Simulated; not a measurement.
# Single-point calculation, with input and output: AcSe

AcSe (Fm-3m, 2 atoms in the cell), computed with DFT, PBE, plane waves, norm-conserving potentials, Ueff = 1 eV on Ac f, no spin polarisation.

The structure was built on a prototype by a generator; it need not be a known phase. Figures and captions count atoms from 1; the log counts them from 0 in places.

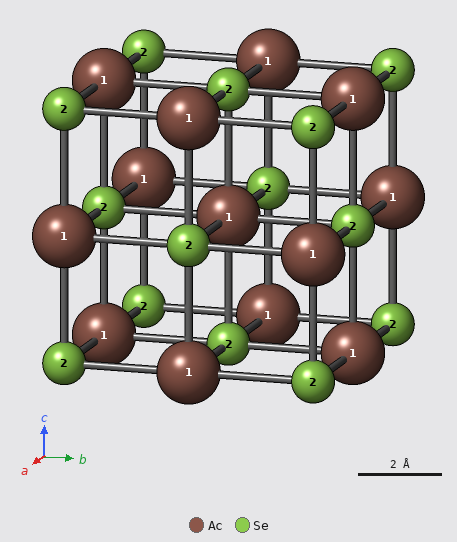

Fig. 1: The structure as given in the input (ball-and-stick view of the cell 4 times as large as that of the calculation, set on its symmetry axes, seen slightly off an axis; atoms are numbered from 1 in the order of the input). Near neighbours in the crystal (not all of them lie inside the picture): Ac has 6 Se at 3.16 Å; Se has 6 Ac at 3.16 Å.

**The input**
```yaml
crystal:
  lattice:
    - [0.0, 3.1575600244, 3.1575600244]
    - [3.1575600244, 0.0, 3.1575600244]
    - [3.1575600244, 3.1575600244, 0.0]
  atoms:
    - { symbol: Ac, position: [0.5, 0.5, 0.5] }
    - { symbol: Se, position: [0.0, 0.0, 0.0] }
basis:
  ecutwfc: 600
  ecutrho_ratio: 5
kpoints:
  mp_grid: { grid: [10, 10, 10] }
hamiltonian:
  xc: pbe
  pseudopotentials: { kind: nc }
  hubbard: { sites: [{ species: Ac, l: f, u_eff: 1.0 }], double_counting: amf }
scf:
  occupations: { method: gaussian, width: 0.05 }
output:
  forces: true
  stress: true
  write_density: true
  write_potential: true
  elf: true
  volumetric_format: npy
```

Machine: 2 threads of Intel Xeon (Granite Rapids), 176 GiB of memory available, shared host.

Launch command:
```bash
dft run input.yaml --threads 2 --pin off --max-ram 3072MiB --backend cpu --events-out ev --progress --plain --runs-dir out
```

**What the program printed**
```
Warning: basis.ecutwfc = 600 eV is below the records' recommended 1170.089609 eV, and the density's cutoff is lower with it unless basis.ecutrho_ratio is high enough to keep the records' density cutoff: compare with a run at a higher cutoff
Warning: basis.ecutrho_ratio = 5 (ecutrho = 3000 eV) is below the records' recommended 4680.358434 eV
Ac: projections on atomic orbitals take those of the free atom [Xe 4f14] 5d10 5f0 6s2 6p6 6d1 7s2, of charge +0.00 (hamiltonian.pseudopotentials.projection_atoms)
Engine: dft, x86_64-unknown-linux-gnu
Pseudopotentials: kind: nc
Pseudopotential: Ac, nc, valence charge 21, recommended cutoff 850 eV (normal), Ac.nc.paw
Pseudopotential: Se, nc, valence charge 16, recommended cutoff 1170.089609 eV (normal), Se.nc.paw
Functional definition: PBE
  parameter kappa = 0.804
  parameter beta = 0.06672455060314922
  exchange = pbe_x(kappa = kappa, mu = beta*pi^2/3)
  correlation = pbe_c(beta = beta)
Crystal: 2 atoms, lattice volume = 62.963 Å³
Basis set: ecut = 600 eV, 2085 PW (Γ), exchange–correlation on 80×80×80 points (8 copies of the dense FFT grid, shifted against one another)
Bands: 23, of which v1, the nominal top of the filled ones, is band 19 counted from 1 (18 counted from 0)
Symmetry: 48 space group operations
Space group: Fm-3m (ITA 225), of the structure as read, at distance tolerance 4.0e-5 Å
k-points: 47 of 1000
Non-local potential: Ac, projectors of the file, l = 0: 2, l = 1: 2, l = 2: 2, l = 3: 2
Non-local potential: Se, projectors of the file, l = 0: 2, l = 1: 2, l = 2: 2
Initial density: superposition of atomic densities (chi_scale 0.1, normalization cell, long waves kept (reshape's long-wave potential 0.00 eV rms))
Initial wavefunctions: pseudopotential atomic-orbital guess
Functional: x = pbe(κ = 0.804, μ = 0.2195149727645171), c = pbe(β = 0.06672455060314922)
SCF iter   1: F=—  HF=-7504.914890 eV  |F-HF|=—  |Δ(HF+E_count)|=         —  Δρ=2.18e-1  dr2=1.61e1  ethr=3.10e-3  ⟨swp⟩=15.1  Hψ=9433  notcnv=0
preconditioner: auto → none  [insulator: Δε(μ)=0.051 eV  Ē_g=11.493 eV  σ=0.050 eV  W_gap=0.51  n_scr=14 (ndim 8)  ℏωp=18.1 eV  f_vac=0.000  D(μ)=1.48/eV (n_scr^D=14)  ε∞_Penn≈3.5]
SCF iter   2: F=—  HF=-7498.471010 eV  |F-HF|=—  |Δ(HF+E_count)|=    6.44e0  Δρ=9.14e-2  dr2=2.20e0  ethr=3.10e-3  ⟨swp⟩=6.7  Hψ=3902  notcnv=0  defer=14
SCF iter   3: F=—  HF=-7497.658165 eV  |F-HF|=—  |Δ(HF+E_count)|=   8.13e-1  Δρ=4.50e-2  dr2=2.31e-1  ethr=3.10e-3  ⟨swp⟩=4.1  Hψ=2079  notcnv=0  defer=14
SCF iter   4: F=—  HF=-7497.535471 eV  |F-HF|=—  |Δ(HF+E_count)|=   1.23e-1  Δρ=8.41e-3  dr2=8.89e-3  ethr=6.25e-4  ⟨swp⟩=2.3  Hψ=2175  notcnv=0  defer=15
SCF iter   5: F=—  HF=-7497.531929 eV  |F-HF|=—  |Δ(HF+E_count)|=   3.54e-3  Δρ=1.45e-3  dr2=1.70e-4  ethr=2.40e-5  ⟨swp⟩=2.1  Hψ=1766  notcnv=0  defer=15
SCF iter   6: F=—  HF=-7497.531920 eV  |F-HF|=—  |Δ(HF+E_count)|=   8.77e-6  Δρ=1.61e-4  dr2=3.51e-5  ethr=4.59e-7  ⟨swp⟩=2.7  Hψ=1785  notcnv=0  defer=15
SCF iter   7: F=—  HF=-7497.531920 eV  |F-HF|=—  |Δ(HF+E_count)|=   5.31e-8  Δρ=3.73e-5  dr2=2.03e-6  ethr=9.49e-8  ⟨swp⟩=2.0  Hψ=1373  notcnv=0  defer=15
SCF iter   8: F=-7497.531919 eV  HF=-7497.531919 eV  |F-HF|=3.51e-8  |Δ(HF+E_count)|=   7.26e-7  Δρ=6.16e-6  dr2=4.60e-8  ethr=2.70e-10  ⟨swp⟩=18.9  Hψ=12023  notcnv=0
SCF 1 converged in 8 iterations: F = -7497.531919 eV  dr2 = 4.60e-8
```

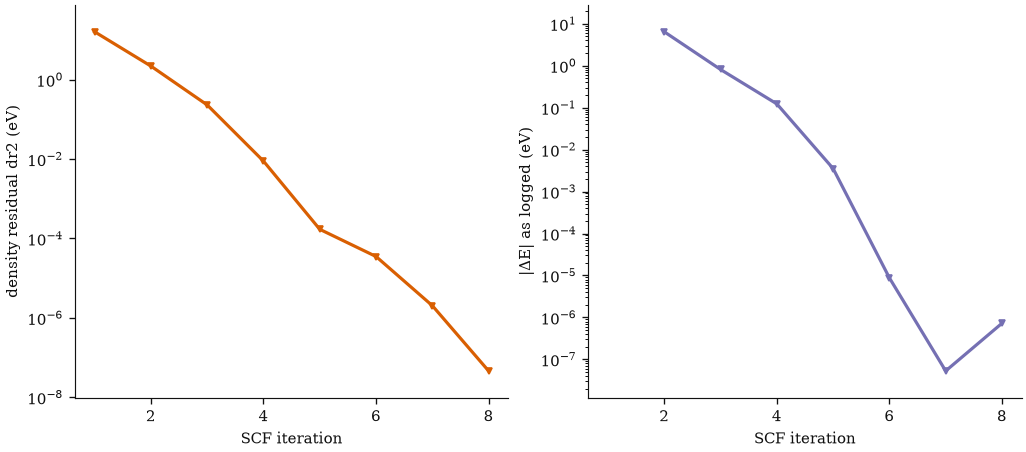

Fig. 2: Convergence of the self-consistent field: density residual dr2 and size of the energy change against the SCF iteration. The residual falls at every step.

```
SCF converged after 8 iterations
Free energy (F): -7497.531919 eV
Harris-Foulkes:  -7497.531919 eV  (|F-HF|=3.51e-8)
Internal energy: -7497.531065 eV  (E = F + TS)
E sigma→0 (E₀):  -7497.531492 eV
Entropy (-TS):   -0.000854 eV (-0.427 meV/atom)
Fermi energy:    14.094173 eV
--- Per-component energies (eV) ---
  E_band       = -951.135986
  E_kinetic    = 3550.770424
  E_local      = -5772.684087  (includes V_loc(G=0)·N_el)
  E_nonlocal   = -1584.782640
  E_hartree    = 1892.008841
  E_xc         = -1104.616249
  E_vxc        = -928.457364  (∫ρ·V_xc dr)
  E_hubbard    = -0.000663  (on-site DFT+U / exact-exchange correction)
  E_vhub       = -0.001325  (the Hubbard potential's part of the band-sum identity)
  E_ewald      = -4478.226690
  E_smearing   = -0.000854  (= −TS)
  E_closure    = -0.000000  (closes the sum)
  Σ components = -7497.531919   (vs F -7497.531919, Δ=0.00e0)
DFT+U double counting: amf (around mean field; hamiltonian.hubbard.double_counting)
--- Forces (eV/Å), atoms counted from 1 ---
  atom   1  Ac     0.00000000    -0.00000000     0.00000000
  atom   2  Se    -0.00000000     0.00000000     0.00000000
  max |Σ_I F_I| component: 8.69e-28 eV/Å
--- Stress (GPa, compression-positive) ---
       -0.636211       0.000000       0.000000
        0.000000      -0.636211      -0.000000
        0.000000      -0.000000      -0.636211
  P = ⅓ Tr σ = -0.6362 GPa (-6.362 kbar)
--- Band table (eV; the first three rows and the last of 47) ---
  k-point 0: bands = ["-61.2736", "-61.2736", "-61.2598", "-61.2598", "-61.2598", "-35.4831", "-35.4831", "-35.4831", "-35.4303", "-35.4303", "-22.0210", "-1.6209", "-1.6209", "-1.6209", "-0.4847", "10.7146", "10.7146", "10.7146", "13.6375", "14.2817", "14.2817", "14.2817", "15.4349"]
  k-point 1: bands = ["-61.2745", "-61.2745", "-61.2597", "-61.2597", "-61.2579", "-35.5647", "-35.5647", "-35.4974", "-35.4974", "-35.3157", "-22.0186", "-1.8403", "-1.6245", "-1.6245", "-0.2419", "10.2982", "10.5454", "10.5454", "14.0795", "14.3484", "14.4288", "14.4288", "15.7438"]
  k-point 2: bands = ["-61.2747", "-61.2747", "-61.2590", "-61.2590", "-61.2580", "-35.6149", "-35.6149", "-35.4586", "-35.4586", "-35.3185", "-22.0124", "-2.2246", "-1.6338", "-1.6338", "0.2053", "9.5284", "10.1725", "10.1725", "14.1977", "14.8451", "14.8451", "15.4447", "16.5388"]
  k-point 46: bands = ["-61.2761", "-61.2744", "-61.2607", "-61.2607", "-61.2603", "-35.8299", "-35.8006", "-35.7108", "-35.6969", "-35.6475", "-21.9876", "-2.1522", "-2.0716", "-1.9669", "0.2399", "9.4089", "10.2871", "10.3356", "13.9241", "15.3400", "16.9059", "17.2828", "18.0127"]
Occupation matrices written to [file]
```

**File rho_z.tsv**
```
# z_ang	rho[e/angstrom^3]
# format = dft-planar-average/11
# lattice	0.000000000	3.157560024	3.157560024
# lattice	3.157560024	0.000000000	3.157560024
# lattice	3.157560024	3.157560024	0.000000000
# sites	2
# site	89	3.157560024	3.157560024	3.157560024
# site	34	0.000000000	0.000000000	0.000000000
0.000000	8.911600e-1
0.111637	8.915759e-1
0.223273	8.859331e-1
0.334910	8.383093e-1
0.446546	7.079789e-1
0.558183	5.222616e-1
0.669820	3.638171e-1
0.781456	2.787174e-1
0.893093	2.502096e-1
1.004729	2.482184e-1
1.116366	2.603751e-1
1.228003	2.876809e-1
1.339639	3.381762e-1
1.451276	4.226290e-1
1.562912	5.427019e-1
1.674549	6.770696e-1
1.786186	7.867254e-1
1.897822	8.458551e-1
2.009459	8.631418e-1
2.121095	8.641577e-1
2.232732	8.636716e-1
2.344369	8.641577e-1
2.456005	8.631418e-1
2.567642	8.458551e-1
2.679279	7.867254e-1
2.790915	6.770696e-1
2.902552	5.427019e-1
3.014188	4.226290e-1
3.125825	3.381762e-1
3.237462	2.876809e-1
3.349098	2.603751e-1
3.460735	2.482184e-1
3.572371	2.502096e-1
3.684008	2.787174e-1
3.795645	3.638171e-1
3.907281	5.222616e-1
4.018918	7.079789e-1
4.130554	8.383093e-1
4.242191	8.859331e-1
4.353828	8.915759e-1
```

**File v_z.tsv**
```
# z_ang	v_es[eV]	v_tot[eV]
# format = dft-planar-average/11
# xc	pbe
# density_cutoff_ev	3000
# datasets	Ac=:simpson_from_first_knot	Se=:simpson_from_first_knot
# lattice	0.000000000	3.157560024	3.157560024
# lattice	3.157560024	0.000000000	3.157560024
# lattice	3.157560024	3.157560024	0.000000000
# sites	2
# site	89	3.157560024	3.157560024	3.157560024
# site	34	0.000000000	0.000000000	0.000000000
0.000000	4.570150e0	-6.581541e0
0.111637	4.734158e0	-6.339066e0
0.223273	5.247162e0	-5.605433e0
0.334910	6.071538e0	-4.474286e0
0.446546	7.096950e0	-3.096718e0
0.558183	8.121576e0	-1.699876e0
0.669820	9.030885e0	-4.659984e-1
0.781456	9.716897e0	4.160537e-1
0.893093	1.007455e1	7.966169e-1
1.004729	9.991492e0	6.329052e-1
1.116366	9.447588e0	7.131210e-3
1.228003	8.491538e0	-1.028966e0
1.339639	7.183770e0	-2.480245e0
1.451276	5.393695e0	-4.528001e0
1.562912	3.031279e0	-7.215135e0
1.674549	-2.249513e-1	-1.079104e1
1.786186	-2.675968e0	-1.351193e1
1.897822	-2.119977e0	-1.314059e1
2.009459	-5.250186e-1	-1.166963e1
2.121095	3.626466e-1	-1.085031e1
2.232732	5.510951e-1	-1.067571e1
2.344369	3.626466e-1	-1.085031e1
2.456005	-5.250186e-1	-1.166963e1
2.567642	-2.119977e0	-1.314059e1
2.679279	-2.675968e0	-1.351193e1
2.790915	-2.249513e-1	-1.079104e1
2.902552	3.031279e0	-7.215135e0
3.014188	5.393695e0	-4.528001e0
3.125825	7.183770e0	-2.480245e0
3.237462	8.491538e0	-1.028966e0
3.349098	9.447588e0	7.131210e-3
3.460735	9.991492e0	6.329052e-1
3.572371	1.007455e1	7.966169e-1
3.684008	9.716897e0	4.160537e-1
3.795645	9.030885e0	-4.659984e-1
3.907281	8.121576e0	-1.699876e0
4.018918	7.096950e0	-3.096718e0
4.130554	6.071538e0	-4.474286e0
4.242191	5.247162e0	-5.605433e0
4.353828	4.734158e0	-6.339066e0
```

**Key numbers**

| quantity | value |
| --- | --- |
| outcome | converged |
| space group (tolerance 0.01 Å) | Fm-3m (225) |
| electrons treated | 37 |
| free energy | −7497.5319 eV |
| Fermi energy | 14.094 eV |
| pressure | −0.64 GPa |
| largest force (length of the vector) | under 0.001 eV/Å |
| wall time | 2.5 s (CPU time 4.8 s) |
| peak memory | 0.5 GiB |

Settings chosen away from the usual ones: hamiltonian.pseudopotentials = {"kind": "nc"}, hamiltonian.hubbard = {"sites": [{"species": "Ac", "l": "f", "u_eff": 1.0}], "double_counting": "amf"}. Warnings of the run: the cutoff is below the recommended one. Spin–orbit coupling is left out, which matters for Ac.
